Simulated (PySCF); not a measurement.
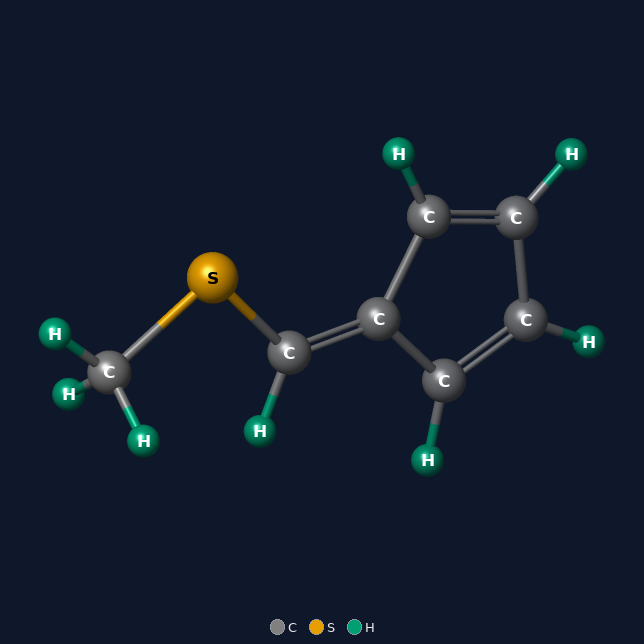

A ball-and-stick model of a molecule. Double and triple bonds are drawn as two and three sticks.

Computed geometry: GFN2-xTB optimisation. No frequency run is at hand to confirm it as a minimum.

Question: Count the atoms of each element.

Answer: C₇H₈S, 16 atoms: 7 carbon, 8 hydrogen and 1 sulfur.

Question: Give a SMILES string for it.

Answer: CSC=C1C=CC=C1

Question: Describe its rings.

Answer: Independent rings (smallest set): 1 of 5 members.

Question: Name functional groups in it.

Answer: Among them: alkene, thioether.

More results for the same structure follow; atom numbers are the same in all pictures, views and colours differ.

### Shape

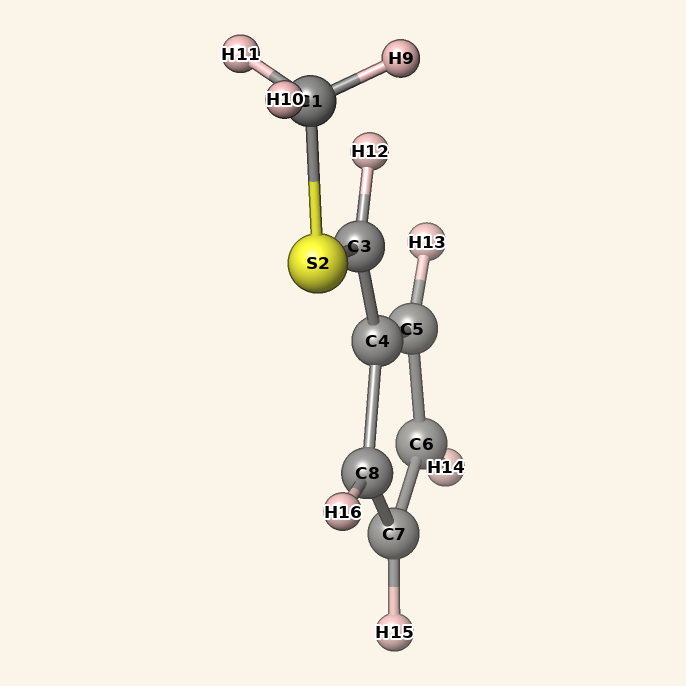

C3 lies behind S2. The molecule seen a little off the S2–C3 bond, S2 in front. Distant atoms are faded towards the background colour. No frequency run is at hand to confirm it as a minimum.

Question: What is the torsion angle C1–S2–C3–C4? The sign is positive where the front bond must turn clockwise to cover the back bond.

Answer: 180°, antiperiplanar (anti).

### Ring current

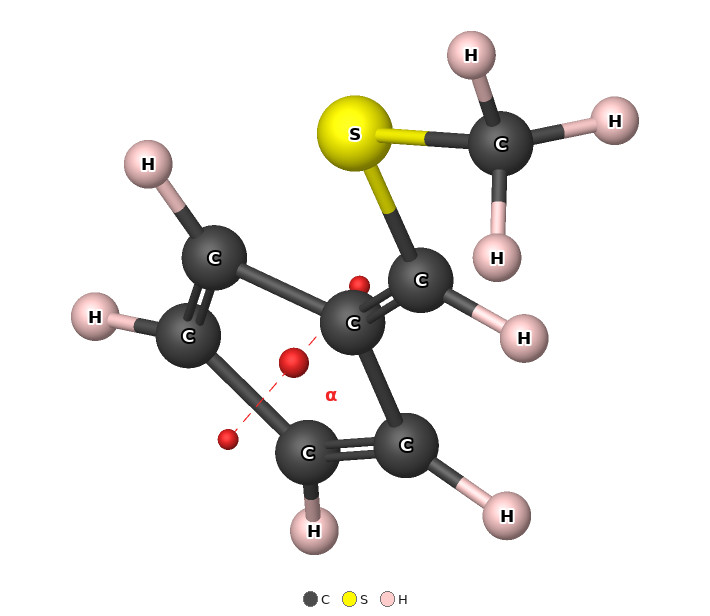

The small points mark where nucleus-independent chemical shifts (NICS) were computed: at the centre of each lettered ring and 1 Å above and below it. No frequency run is at hand to confirm it as a minimum. Method: GIAO PBE0/pcSseg-1 NMR shielding, non-relativistic, gas phase (PySCF 2.14.0).

Give NICS(0), NICS(1) and the out-of-plane component NICS(1)zz for each ring (means of the two sides).

```json
{"ring": "α", "members": "C5", "NICS(0)": "−0.6", "NICS(1)": "−4.2", "NICS(1)zz": "−5.7"}
```

Values in ppm.

Question: What do the values say about the ring currents?

Answer: Ring α: weak, as in a non-aromatic ring. NICS is one index among several.

### Electronic properties

No frequency run is at hand to confirm it as a minimum. Properties computed with PBE0/def2-SVPD, gas phase (PySCF 2.14.0). Excitations: vertical, linear response.

Question: Give the HOMO–LUMO gap at this level.

Answer: 4.26 eV.

Question: Give the lowest vertical singlet excitation at this level.

Answer: 3.21 eV.

Question: Give the brightest of the 6 lowest singlets at this level.

Answer: 4.12 eV.

Question: Estimate the dipole moment.

Answer: 3.00 D.

### NMR shielding

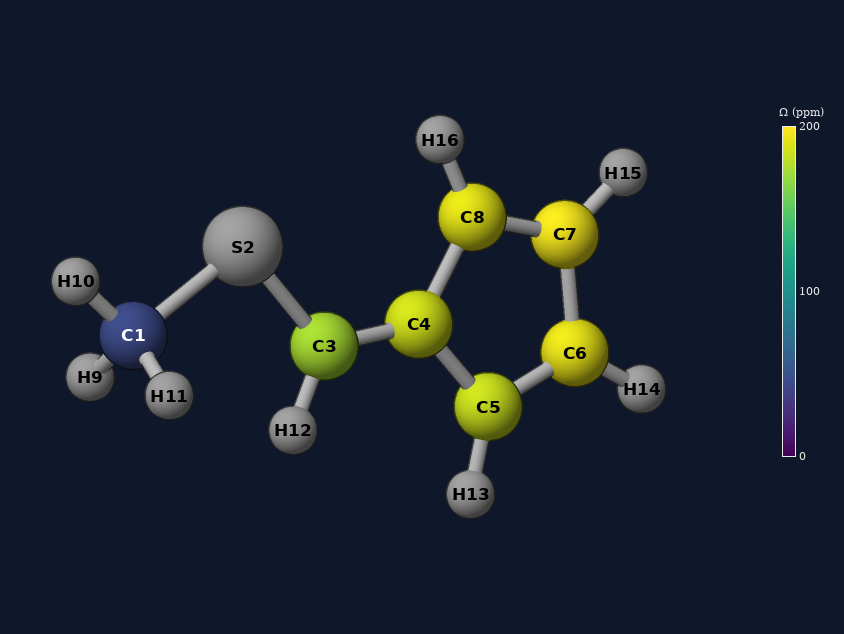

The C atoms are coloured by the span of their shielding tensor. No frequency run is at hand to confirm it as a minimum. Properties computed with GIAO PBE0/pcSseg-1 NMR shielding, non-relativistic, gas phase (PySCF 2.14.0). Principal shieldings σ11 ≤ σ22 ≤ σ33, span Ω = σ33 − σ11, skew κ = 3(σiso − σ22)/Ω.

Give the shielding tensors of the C atoms.

```
atom    σ11    σ22    σ33   σiso      Ω      κ
  C1  142.9  162.8  188.5  164.8   45.5   0.13
  C3  −50.5   24.7  123.2   32.5  173.8   0.13
  C4  −46.2   25.8  140.1   39.9  186.3   0.23
  C5  −39.1   72.6  144.6   59.4  183.6  −0.22
  C6  −45.4   52.7  148.0   51.8  193.4  −0.01
  C7  −49.9   47.4  146.7   48.1  196.6   0.01
  C8  −35.8   72.9  156.4   64.5  192.2  −0.13
```

Shieldings and span in ppm.

### Quadrupole coupling

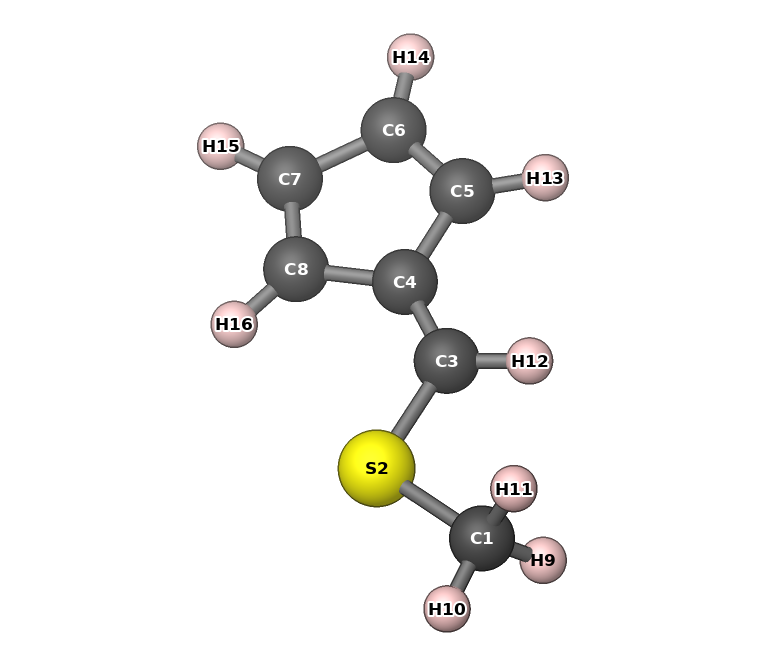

No frequency run is at hand to confirm it as a minimum. Electric field gradients from the ground-state density, PBE0/pcSseg-1 (PySCF 2.14.0), non-relativistic apart from any core potentials.

Give the largest field-gradient component, the quadrupole coupling constant and the asymmetry for 33S at S2 (Q = −67.81 mb).

```tsv
atom	V_zz (a.u.)	e²qQ/h (MHz)	η
S2	−2.426	38.6	0.85
```

Wall time of the runs with 16 atoms in the input: PBE0/pcSseg-1 NMR shielding, 30 s; TDDFT PBE0/def2-SVPD, 39 s. They ran on one thread of Arm Neoverse V1. Each time covers all that its run computed. The hosts were shared with other jobs, which can slow a run.
